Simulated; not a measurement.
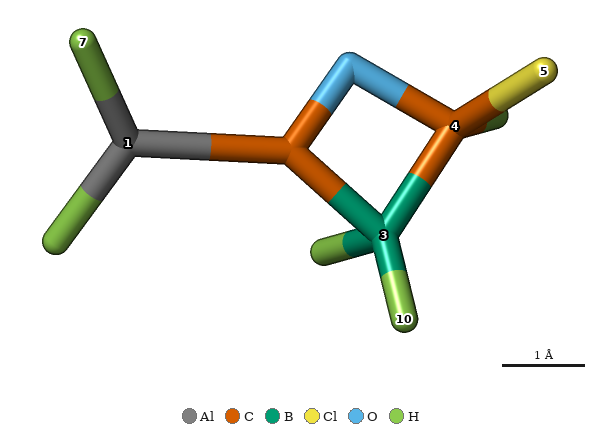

The structure as given in the input (stick view, seen at a tilt; atoms are numbered from 1 in the order of the input). Sticks mark near contacts.

# Molecular dynamics, with input and output: C₂H₅AlBClO (part 1 of 2)

- system: C₂H₅AlBClO
- method: RKS B3LYP/def2-SVP

It belongs to a series of runs on one base structure; here: dynamics from the highest image of the converged band. Figures and captions count atoms from 1; the log counts them from 0 in places.

### Input
```yaml
crystal:
  periodic: [false, false, false]
  atoms:
    - { symbol: Al, position_ang: [0.585201, -2.299595, -0.023303] }
    - { symbol: C, position_ang: [0.07441, -0.373631, 0.073255] }
    - { symbol: B, position_ang: [0.277578, 0.947868, -0.693728] }
    - { symbol: C, position_ang: [-0.691647, 1.505556, 0.499469] }
    - { symbol: Cl, position_ang: [0.057159, 2.536749, 1.747449] }
    - { symbol: O, position_ang: [-0.794077, 0.106551, 0.97622] }
    - { symbol: H, position_ang: [0.987983, -3.016629, 1.324155] }
    - { symbol: H, position_ang: [0.668723, -2.972408, -1.448451] }
    - { symbol: H, position_ang: [-0.527602, 0.192048, -1.389333] }
    - { symbol: H, position_ang: [1.13768, 1.432903, -1.376687] }
    - { symbol: H, position_ang: [-1.710109, 1.883487, 0.331553] }
basis:
  gaussian: { orbitals: def2-SVP }
hamiltonian:
  xc: b3lyp
md:
  timestep: 0.5
  n_steps: 122
  ensemble: nve
  temperature: 300.0
  initial_velocities: maxwell_boltzmann
  seed: 6482
```

Hardware: 2 threads of Arm Neoverse V1, 24 GiB of memory available, shared host.

Launch command:
```bash
dft run input.yaml --threads 2 --pin off --max-ram 3072MiB --backend cpu --events-out ev --progress --plain --runs-dir out
```

### Log
```
Engine: dft, aarch64-unknown-linux-gnu
Functional definition: B3LYP
  parameter a0 = 0.2
  parameter ax = 0.72
  parameter ac = 0.81
  exchange = (1 - a0 - ax)*slater_x + ax*b88_x + a0*exact_x
  correlation = (1 - ac)*vwn_rpa_c + ac*lyp_c
1256 factors; integrals over basis functions are off by at most 4.5e-4 eV
mean field evaluation 1: about -23982.5825 eV, gradient 3.8e1 eV
mean field evaluation 2: about -23979.3033 eV, gradient 5.2e1 eV
mean field evaluation 4: about -23986.6586 eV, gradient 4.3e0 eV
mean field evaluation 8: about -23986.7429 eV, gradient 6.6e-2 eV
mean field evaluation 16: about -23986.7429 eV, gradient 4.6e-5 eV
mean field -23986.74291541 eV, -881.4965433430 hartree, gradient 4.6e-5 eV, S^2 0.000000; 0 other end points of the search recorded, 0 dependent functions left out
the calculation of the forces begins
reference -23986.74321662 eV, -881.4965544123 hartree; 30, 30 occupied and 87, 87 virtual orbitals, 1256 factors
md step     0: t =     0.00 fs  T =   300.0 K  F+E_penalty+E_count = -23986.74291541 eV  E_kin = 0.349002 eV  conserved = -23986.39391341 eV  (28 SCF iters)
these checks for a lower state are left out or cut short: starts, cluster_reference, orbital_swaps, neighbouring_geometries, increment
1256 factors; integrals over basis functions are off by at most 4.5e-4 eV
mean field -23986.73920688 eV, -881.4964070569 hartree, gradient 2.5e-5 eV, S^2 0.000000; 0 other end points of the search recorded, 0 dependent functions left out
the calculation of the forces begins
reference -23986.73950806 eV, -881.4964181252 hartree; 30, 30 occupied and 87, 87 virtual orbitals, 1256 factors
md step     1: t =     0.50 fs  T =   296.9 K  F+E_penalty+E_count = -23986.73920688 eV  E_kin = 0.345352 eV  conserved = -23986.39385516 eV  (32 SCF iters)
[... from here on the SCF iterations and repeated set-up lines of each step are left out, up to the last step ...]
md step     2: t =     1.00 fs  T =   288.1 K  F+E_penalty+E_count = -23986.72890647 eV  E_kin = 0.335185 eV  conserved = -23986.39372129 eV  (31 SCF iters)
md step     3: t =     1.50 fs  T =   275.5 K  F+E_penalty+E_count = -23986.71408698 eV  E_kin = 0.320536 eV  conserved = -23986.39355053 eV  (32 SCF iters)
md step     4: t =     2.00 fs  T =   261.4 K  F+E_penalty+E_count = -23986.69742613 eV  E_kin = 0.304042 eV  conserved = -23986.39338431 eV  (32 SCF iters)
md step     5: t =     2.50 fs  T =   247.8 K  F+E_penalty+E_count = -23986.68154366 eV  E_kin = 0.288284 eV  conserved = -23986.39325953 eV  (27 SCF iters)
md step     6: t =     3.00 fs  T =   236.6 K  F+E_penalty+E_count = -23986.66841332 eV  E_kin = 0.275212 eV  conserved = -23986.39320133 eV  (26 SCF iters)
md step     7: t =     3.50 fs  T =   228.4 K  F+E_penalty+E_count = -23986.65896139 eV  E_kin = 0.265743 eV  conserved = -23986.39321855 eV  (25 SCF iters)
md step     8: t =     4.00 fs  T =   223.2 K  F+E_penalty+E_count = -23986.65292670 eV  E_kin = 0.259625 eV  conserved = -23986.39330207 eV  (26 SCF iters)
md step     9: t =     4.50 fs  T =   219.7 K  F+E_penalty+E_count = -23986.64901235 eV  E_kin = 0.255587 eV  conserved = -23986.39342526 eV  (25 SCF iters)
md step    10: t =     5.00 fs  T =   216.4 K  F+E_penalty+E_count = -23986.64531020 eV  E_kin = 0.251761 eV  conserved = -23986.39354953 eV  (26 SCF iters)
md step    11: t =     5.50 fs  T =   211.7 K  F+E_penalty+E_count = -23986.63991311 eV  E_kin = 0.246280 eV  conserved = -23986.39363278 eV  (26 SCF iters)
md step    12: t =     6.00 fs  T =   204.5 K  F+E_penalty+E_count = -23986.63157139 eV  E_kin = 0.237930 eV  conserved = -23986.39364140 eV  (26 SCF iters)
md step    13: t =     6.50 fs  T =   194.8 K  F+E_penalty+E_count = -23986.62019933 eV  E_kin = 0.226633 eV  conserved = -23986.39356651 eV  (26 SCF iters)
md step    14: t =     7.00 fs  T =   183.6 K  F+E_penalty+E_count = -23986.60701025 eV  E_kin = 0.213581 eV  conserved = -23986.39342953 eV  (26 SCF iters)
md step    15: t =     7.50 fs  T =   172.7 K  F+E_penalty+E_count = -23986.59415950 eV  E_kin = 0.200877 eV  conserved = -23986.39328217 eV  (26 SCF iters)
md step    16: t =     8.00 fs  T =   164.0 K  F+E_penalty+E_count = -23986.58394753 eV  E_kin = 0.190764 eV  conserved = -23986.39318327 eV  (26 SCF iters)
md step    17: t =     8.50 fs  T =   158.8 K  F+E_penalty+E_count = -23986.57791150 eV  E_kin = 0.184740 eV  conserved = -23986.39317136 eV  (26 SCF iters)
md step    18: t =     9.00 fs  T =   157.3 K  F+E_penalty+E_count = -23986.57623992 eV  E_kin = 0.182996 eV  conserved = -23986.39324392 eV  (26 SCF iters)
md step    19: t =     9.50 fs  T =   158.5 K  F+E_penalty+E_count = -23986.57780833 eV  E_kin = 0.184447 eV  conserved = -23986.39336158 eV  (26 SCF iters)
md step    20: t =    10.00 fs  T =   161.0 K  F+E_penalty+E_count = -23986.58077414 eV  E_kin = 0.187302 eV  conserved = -23986.39347194 eV  (29 SCF iters)
md step    21: t =    10.50 fs  T =   163.2 K  F+E_penalty+E_count = -23986.58337512 eV  E_kin = 0.189838 eV  conserved = -23986.39353722 eV  (26 SCF iters)
md step    22: t =    11.00 fs  T =   164.2 K  F+E_penalty+E_count = -23986.58453156 eV  E_kin = 0.190987 eV  conserved = -23986.39354492 eV  (25 SCF iters)
md step    23: t =    11.50 fs  T =   163.8 K  F+E_penalty+E_count = -23986.58405986 eV  E_kin = 0.190554 eV  conserved = -23986.39350560 eV  (26 SCF iters)
md step    24: t =    12.00 fs  T =   162.5 K  F+E_penalty+E_count = -23986.58253089 eV  E_kin = 0.189090 eV  conserved = -23986.39344093 eV  (26 SCF iters)
md step    25: t =    12.50 fs  T =   161.2 K  F+E_penalty+E_count = -23986.58094112 eV  E_kin = 0.187567 eV  conserved = -23986.39337400 eV  (26 SCF iters)
md step    26: t =    13.00 fs  T =   160.8 K  F+E_penalty+E_count = -23986.58035257 eV  E_kin = 0.187031 eV  conserved = -23986.39332149 eV  (26 SCF iters)
md step    27: t =    13.50 fs  T =   161.9 K  F+E_penalty+E_count = -23986.58160025 eV  E_kin = 0.188304 eV  conserved = -23986.39329659 eV  (25 SCF iters)
md step    28: t =    14.00 fs  T =   164.8 K  F+E_penalty+E_count = -23986.58507677 eV  E_kin = 0.191769 eV  conserved = -23986.39330754 eV  (26 SCF iters)
md step    29: t =    14.50 fs  T =   169.5 K  F+E_penalty+E_count = -23986.59059729 eV  E_kin = 0.197239 eV  conserved = -23986.39335784 eV  (25 SCF iters)
md step    30: t =    15.00 fs  T =   175.3 K  F+E_penalty+E_count = -23986.59734995 eV  E_kin = 0.203906 eV  conserved = -23986.39344362 eV  (25 SCF iters)
md step    31: t =    15.50 fs  T =   180.9 K  F+E_penalty+E_count = -23986.60397274 eV  E_kin = 0.210423 eV  conserved = -23986.39354973 eV  (26 SCF iters)
md step    32: t =    16.00 fs  T =   185.0 K  F+E_penalty+E_count = -23986.60880896 eV  E_kin = 0.215160 eV  conserved = -23986.39364849 eV  (26 SCF iters)
md step    33: t =    16.50 fs  T =   186.2 K  F+E_penalty+E_count = -23986.61034864 eV  E_kin = 0.216643 eV  conserved = -23986.39370520 eV  (32 SCF iters)
md step    34: t =    17.00 fs  T =   184.0 K  F+E_penalty+E_count = -23986.60775936 eV  E_kin = 0.214067 eV  conserved = -23986.39369284 eV  (32 SCF iters)
md step    35: t =    17.50 fs  T =   178.5 K  F+E_penalty+E_count = -23986.60128711 eV  E_kin = 0.207679 eV  conserved = -23986.39360809 eV  (31 SCF iters)
md step    36: t =    18.00 fs  T =   170.9 K  F+E_penalty+E_count = -23986.59228026 eV  E_kin = 0.198800 eV  conserved = -23986.39348063 eV  (25 SCF iters)
md step    37: t =    18.50 fs  T =   162.8 K  F+E_penalty+E_count = -23986.58272097 eV  E_kin = 0.189358 eV  conserved = -23986.39336299 eV  (26 SCF iters)
md step    38: t =    19.00 fs  T =   155.7 K  F+E_penalty+E_count = -23986.57443087 eV  E_kin = 0.181130 eV  conserved = -23986.39330107 eV  (25 SCF iters)
md step    39: t =    19.50 fs  T =   150.5 K  F+E_penalty+E_count = -23986.56837109 eV  E_kin = 0.175062 eV  conserved = -23986.39330942 eV  (26 SCF iters)
md step    40: t =    20.00 fs  T =   147.0 K  F+E_penalty+E_count = -23986.56442505 eV  E_kin = 0.171062 eV  conserved = -23986.39336336 eV  (25 SCF iters)
md step    41: t =    20.50 fs  T =   144.7 K  F+E_penalty+E_count = -23986.56176138 eV  E_kin = 0.168343 eV  conserved = -23986.39341877 eV  (25 SCF iters)
md step    42: t =    21.00 fs  T =   142.7 K  F+E_penalty+E_count = -23986.55950083 eV  E_kin = 0.166062 eV  conserved = -23986.39343916 eV  (28 SCF iters)
md step    43: t =    21.50 fs  T =   140.9 K  F+E_penalty+E_count = -23986.55728145 eV  E_kin = 0.163869 eV  conserved = -23986.39341269 eV  (27 SCF iters)
md step    44: t =    22.00 fs  T =   139.3 K  F+E_penalty+E_count = -23986.55545833 eV  E_kin = 0.162106 eV  conserved = -23986.39335195 eV  (27 SCF iters)
md step    45: t =    22.50 fs  T =   139.0 K  F+E_penalty+E_count = -23986.55492861 eV  E_kin = 0.161646 eV  conserved = -23986.39328251 eV  (26 SCF iters)
md step    46: t =    23.00 fs  T =   140.6 K  F+E_penalty+E_count = -23986.55674587 eV  E_kin = 0.163516 eV  conserved = -23986.39323007 eV  (27 SCF iters)
md step    47: t =    23.50 fs  T =   144.8 K  F+E_penalty+E_count = -23986.56171913 eV  E_kin = 0.168507 eV  conserved = -23986.39321225 eV  (27 SCF iters)
md step    48: t =    24.00 fs  T =   152.1 K  F+E_penalty+E_count = -23986.57013096 eV  E_kin = 0.176896 eV  conserved = -23986.39323506 eV  (33 SCF iters)
md step    49: t =    24.50 fs  T =   161.9 K  F+E_penalty+E_count = -23986.58163260 eV  E_kin = 0.188338 eV  conserved = -23986.39329478 eV  (33 SCF iters)
md step    50: t =    25.00 fs  T =   173.6 K  F+E_penalty+E_count = -23986.59530818 eV  E_kin = 0.201930 eV  conserved = -23986.39337784 eV  (33 SCF iters)
md step    51: t =    25.50 fs  T =   186.0 K  F+E_penalty+E_count = -23986.60988499 eV  E_kin = 0.216419 eV  conserved = -23986.39346582 eV  (33 SCF iters)
md step    52: t =    26.00 fs  T =   198.1 K  F+E_penalty+E_count = -23986.62403779 eV  E_kin = 0.230501 eV  conserved = -23986.39353728 eV  (33 SCF iters)
md step    53: t =    26.50 fs  T =   209.0 K  F+E_penalty+E_count = -23986.63673943 eV  E_kin = 0.243168 eV  conserved = -23986.39357166 eV  (33 SCF iters)
md step    54: t =    27.00 fs  T =   218.4 K  F+E_penalty+E_count = -23986.64758910 eV  E_kin = 0.254033 eV  conserved = -23986.39355579 eV  (33 SCF iters)
md step    55: t =    27.50 fs  T =   226.5 K  F+E_penalty+E_count = -23986.65702200 eV  E_kin = 0.263532 eV  conserved = -23986.39348989 eV  (33 SCF iters)
md step    56: t =    28.00 fs  T =   234.6 K  F+E_penalty+E_count = -23986.66629301 eV  E_kin = 0.272899 eV  conserved = -23986.39339391 eV  (31 SCF iters)
md step    57: t =    28.50 fs  T =   244.0 K  F+E_penalty+E_count = -23986.67714964 eV  E_kin = 0.283844 eV  conserved = -23986.39330574 eV  (31 SCF iters)
md step    58: t =    29.00 fs  T =   256.1 K  F+E_penalty+E_count = -23986.69122948 eV  E_kin = 0.297962 eV  conserved = -23986.39326771 eV  (31 SCF iters)
md step    59: t =    29.50 fs  T =   271.7 K  F+E_penalty+E_count = -23986.70939934 eV  E_kin = 0.316096 eV  conserved = -23986.39330321 eV  (31 SCF iters)
md step    60: t =    30.00 fs  T =   290.5 K  F+E_penalty+E_count = -23986.73138243 eV  E_kin = 0.337982 eV  conserved = -23986.39340046 eV  (30 SCF iters)
md step    61: t =    30.50 fs  T =   311.5 K  F+E_penalty+E_count = -23986.75592156 eV  E_kin = 0.362407 eV  conserved = -23986.39351443 eV  (29 SCF iters)
md step    62: t =    31.00 fs  T =   333.4 K  F+E_penalty+E_count = -23986.78142154 eV  E_kin = 0.387824 eV  conserved = -23986.39359720 eV  (31 SCF iters)
md step    63: t =    31.50 fs  T =   355.0 K  F+E_penalty+E_count = -23986.80666928 eV  E_kin = 0.413043 eV  conserved = -23986.39362620 eV  (31 SCF iters)
md step    64: t =    32.00 fs  T =   376.1 K  F+E_penalty+E_count = -23986.83119788 eV  E_kin = 0.437582 eV  conserved = -23986.39361550 eV  (31 SCF iters)
md step    65: t =    32.50 fs  T =   396.7 K  F+E_penalty+E_count = -23986.85512190 eV  E_kin = 0.461520 eV  conserved = -23986.39360141 eV  (31 SCF iters)
md step    66: t =    33.00 fs  T =   416.9 K  F+E_penalty+E_count = -23986.87863999 eV  E_kin = 0.485024 eV  conserved = -23986.39361563 eV  (31 SCF iters)
md step    67: t =    33.50 fs  T =   436.6 K  F+E_penalty+E_count = -23986.90157898 eV  E_kin = 0.507911 eV  conserved = -23986.39366807 eV  (31 SCF iters)
md step    68: t =    34.00 fs  T =   455.1 K  F+E_penalty+E_count = -23986.92323737 eV  E_kin = 0.529491 eV  conserved = -23986.39374676 eV  (30 SCF iters)
md step    69: t =    34.50 fs  T =   471.7 K  F+E_penalty+E_count = -23986.94253469 eV  E_kin = 0.548703 eV  conserved = -23986.39383214 eV  (30 SCF iters)
md step    70: t =    35.00 fs  T =   485.1 K  F+E_penalty+E_count = -23986.95828194 eV  E_kin = 0.564372 eV  conserved = -23986.39390967 eV  (30 SCF iters)
md step    71: t =    35.50 fs  T =   494.6 K  F+E_penalty+E_count = -23986.96938949 eV  E_kin = 0.575414 eV  conserved = -23986.39397526 eV  (31 SCF iters)
md step    72: t =    36.00 fs  T =   499.4 K  F+E_penalty+E_count = -23986.97494390 eV  E_kin = 0.580916 eV  conserved = -23986.39402836 eV  (31 SCF iters)
md step    73: t =    36.50 fs  T =   498.7 K  F+E_penalty+E_count = -23986.97422613 eV  E_kin = 0.580160 eV  conserved = -23986.39406655 eV  (31 SCF iters)
md step    74: t =    37.00 fs  T =   492.3 K  F+E_penalty+E_count = -23986.96677434 eV  E_kin = 0.572696 eV  conserved = -23986.39407804 eV  (31 SCF iters)
md step    75: t =    37.50 fs  T =   480.1 K  F+E_penalty+E_count = -23986.95257095 eV  E_kin = 0.558524 eV  conserved = -23986.39404650 eV  (31 SCF iters)
md step    76: t =    38.00 fs  T =   462.8 K  F+E_penalty+E_count = -23986.93230368 eV  E_kin = 0.538346 eV  conserved = -23986.39395770 eV  (31 SCF iters)
md step    77: t =    38.50 fs  T =   441.6 K  F+E_penalty+E_count = -23986.90755703 eV  E_kin = 0.513741 eV  conserved = -23986.39381604 eV  (31 SCF iters)
md step    78: t =    39.00 fs  T =   418.7 K  F+E_penalty+E_count = -23986.88071288 eV  E_kin = 0.487059 eV  conserved = -23986.39365369 eV  (30 SCF iters)
md step    79: t =    39.50 fs  T =   396.2 K  F+E_penalty+E_count = -23986.85442713 eV  E_kin = 0.460900 eV  conserved = -23986.39352667 eV  (30 SCF iters)
md step    80: t =    40.00 fs  T =   375.9 K  F+E_penalty+E_count = -23986.83076423 eV  E_kin = 0.437272 eV  conserved = -23986.39349178 eV  (29 SCF iters)
md step    81: t =    40.50 fs  T =   358.3 K  F+E_penalty+E_count = -23986.81034173 eV  E_kin = 0.416767 eV  conserved = -23986.39357507 eV  (33 SCF iters)
md step    82: t =    41.00 fs  T =   342.3 K  F+E_penalty+E_count = -23986.79195287 eV  E_kin = 0.398201 eV  conserved = -23986.39375176 eV  (33 SCF iters)
md step    83: t =    41.50 fs  T =   325.8 K  F+E_penalty+E_count = -23986.77296560 eV  E_kin = 0.379015 eV  conserved = -23986.39395021 eV  (32 SCF iters)
md step    84: t =    42.00 fs  T =   306.3 K  F+E_penalty+E_count = -23986.75043138 eV  E_kin = 0.356353 eV  conserved = -23986.39407876 eV  (31 SCF iters)
md step    85: t =    42.50 fs  T =   282.3 K  F+E_penalty+E_count = -23986.72249888 eV  E_kin = 0.328438 eV  conserved = -23986.39406078 eV  (33 SCF iters)
md step    86: t =    43.00 fs  T =   254.2 K  F+E_penalty+E_count = -23986.68959230 eV  E_kin = 0.295728 eV  conserved = -23986.39386452 eV  (33 SCF iters)
md step    87: t =    43.50 fs  T =   224.7 K  F+E_penalty+E_count = -23986.65488079 eV  E_kin = 0.261358 eV  conserved = -23986.39352264 eV  (33 SCF iters)
md step    88: t =    44.00 fs  T =   198.2 K  F+E_penalty+E_count = -23986.62375513 eV  E_kin = 0.230626 eV  conserved = -23986.39312956 eV  (33 SCF iters)
md step    89: t =    44.50 fs  T =   180.1 K  F+E_penalty+E_count = -23986.60235873 eV  E_kin = 0.209546 eV  conserved = -23986.39281228 eV  (25 SCF iters)
md step    90: t =    45.00 fs  T =   174.5 K  F+E_penalty+E_count = -23986.59563965 eV  E_kin = 0.202963 eV  conserved = -23986.39267709 eV  (25 SCF iters)
md step    91: t =    45.50 fs  T =   183.1 K  F+E_penalty+E_count = -23986.60572386 eV  E_kin = 0.212963 eV  conserved = -23986.39276094 eV  (25 SCF iters)
md step    92: t =    46.00 fs  T =   204.9 K  F+E_penalty+E_count = -23986.63133343 eV  E_kin = 0.238314 eV  conserved = -23986.39301964 eV  (26 SCF iters)
md step    93: t =    46.50 fs  T =   236.5 K  F+E_penalty+E_count = -23986.66843305 eV  E_kin = 0.275074 eV  conserved = -23986.39335856 eV  (32 SCF iters)
md step    94: t =    47.00 fs  T =   273.3 K  F+E_penalty+E_count = -23986.71165938 eV  E_kin = 0.317978 eV  conserved = -23986.39368094 eV  (33 SCF iters)
md step    95: t =    47.50 fs  T =   311.1 K  F+E_penalty+E_count = -23986.75582742 eV  E_kin = 0.361908 eV  conserved = -23986.39391982 eV  (33 SCF iters)
md step    96: t =    48.00 fs  T =   346.4 K  F+E_penalty+E_count = -23986.79701695 eV  E_kin = 0.402973 eV  conserved = -23986.39404391 eV  (32 SCF iters)
md step    97: t =    48.50 fs  T =   377.4 K  F+E_penalty+E_count = -23986.83310858 eV  E_kin = 0.439058 eV  conserved = -23986.39405045 eV  (32 SCF iters)
md step    98: t =    49.00 fs  T =   403.9 K  F+E_penalty+E_count = -23986.86384891 eV  E_kin = 0.469889 eV  conserved = -23986.39395947 eV  (32 SCF iters)
md step    99: t =    49.50 fs  T =   427.0 K  F+E_penalty+E_count = -23986.89053128 eV  E_kin = 0.496719 eV  conserved = -23986.39381207 eV  (28 SCF iters)
```

Timing: the B3LYP/def2-SVP dynamics run behind this (11 atoms in its input) took 7.5 min of wall time on 2 threads of Arm Neoverse V1. The machine was shared, and the program was a development build.
